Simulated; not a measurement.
# CH4S: ladder of methods at one geometry in Python

How do the methods compare on CH4S, in result and in cost? A script is to give a ladder of methods at one geometry; the system is CH4S. SMILES: CS.

All numbers are computed with the Python package of the program. The levels of theory stand in the script.

## (1) The structure

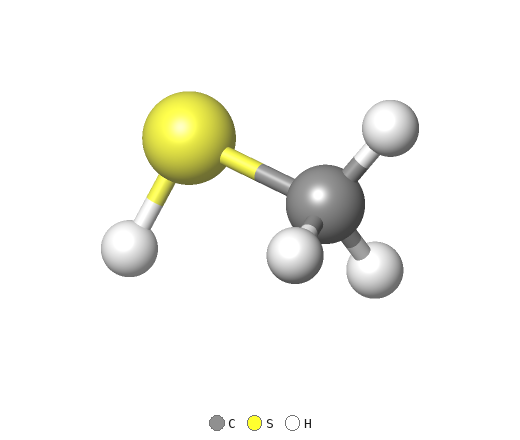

The starting structure, viewed from a chosen angle; carbon grey, sulfur yellow, hydrogen white.

No structure file is read: the coordinates are typed or built in the script.

## (2) The code

ch4s.py

```python
import dft as az

geometry_ang = [
    ("C", (-0.4938, 0.009, 0.0089)),
    ("S", (1.1303, 0.7867, -0.1017)),
    ("H", (-0.587, -0.523, 0.9589)),
    ("H", (-1.2749, 0.7707, -0.0523)),
    ("H", (-0.6222, -0.7013, -0.8116)),
    ("H", (1.8476, -0.342, -0.0022)),
]
molecule = az.Crystal.molecule()
for symbol, xyz in geometry_ang:
    molecule = molecule.atom(symbol, xyz)

calculation = molecule.calculation().basis(gaussian="def2-SVP")

methods = ["mp2", "ccsd", "ccsd_t"]
reports = [calculation.correlation(m).run(threads=1).report for m in methods]
print(f"Hartree-Fock reference {reports[0]['reference_energy_ev'] / 27.211386246:.6f} Ha")
best = reports[-1]["free_energy_ev"] - reports[-1]["reference_energy_ev"]
for method, each in zip(methods, reports):
    gained = each["free_energy_ev"] - each["reference_energy_ev"]
    print(f"{method:8s} total {each['free_energy_ev'] / 27.211386246:.6f} Ha  correlation {gained:9.4f} eV  ({100 * gained / best:.1f} % of the last)")
```

## (3) The calls as engine input

The package turns the script's settings into the engine's input (first run):

```yaml
crystal:
  periodic: [false, false, false]
  atoms:
    - { symbol: C, position_ang: [-0.4938, 0.009, 0.0089] }
    - { symbol: S, position_ang: [1.1303, 0.7867, -0.1017] }
    - { symbol: H, position_ang: [-0.587, -0.523, 0.9589] }
    - { symbol: H, position_ang: [-1.2749, 0.7707, -0.0523] }
    - { symbol: H, position_ang: [-0.6222, -0.7013, -0.8116] }
    - { symbol: H, position_ang: [1.8476, -0.342, -0.0022] }
basis:
  gaussian:
    orbitals: def2-SVP
correlation:
  method: mp2
```

## (4) The run

On the command line:

```
> python ch4s.py
```

What it wrote:

```text
Hartree-Fock reference -437.566134 Ha
mp2      total -437.849637 Ha  correlation   -7.7145 eV  (86.8 % of the last)
ccsd     total -437.884617 Ha  correlation   -8.6663 eV  (97.5 % of the last)
ccsd_t   total -437.892738 Ha  correlation   -8.8873 eV  (100.0 % of the last)
```

Wall time 2.7 s (1 thread of AMD EPYC 7R43 (Zen 3), shared host); peak memory 0.17 GiB.

## (5) Inputs of later runs

The engine's inputs for the other runs:

Run 2, against run 1:

```diff
@@ -14 +14 @@
-  method: mp2
+  method: ccsd
```

Run 3, against run 1:

```diff
@@ -14 +14 @@
-  method: mp2
+  method: ccsd_t
```

Lines on the test bed's own set-up are left out of the output.

## (6) The engine's runs

The 3 runs, in the order started:

```tsv
run	method	energy (eV)	iterations in all	CPU time (s)
1	mp2	-11914.4956	11	0.37
2	ccsd	-11915.4474	17	0.8
3	ccsd_t	-11915.6684	17	0.77
```

Correlation energies (total less mean field):

```tsv
method	correlation (eV)	share of the last	miss against the last (eV)	CPU time (s)
mp2	-7.714	86.8 %	+1.173	0.37
ccsd	-8.666	97.5 %	+0.221	0.8
ccsd_t	-8.887	100.0 %	+0.000	0.77
```

## (7) Summary of results

| quantity | value |
| --- | --- |
| runs compared | 3 |
| correlation energy, last run | -8.887 eV |

What this shows: mp2 catches 87 % of the correlation energy of ccsd_t. The geometry is a force-field or estimated start, not a minimum of this method, and the basis set is short of its limit. A lower total doesn't mark the better method: functionals have no common bound, and MP2 and coupled cluster aren't variational. Inner cores stay frozen, so this is valence correlation.
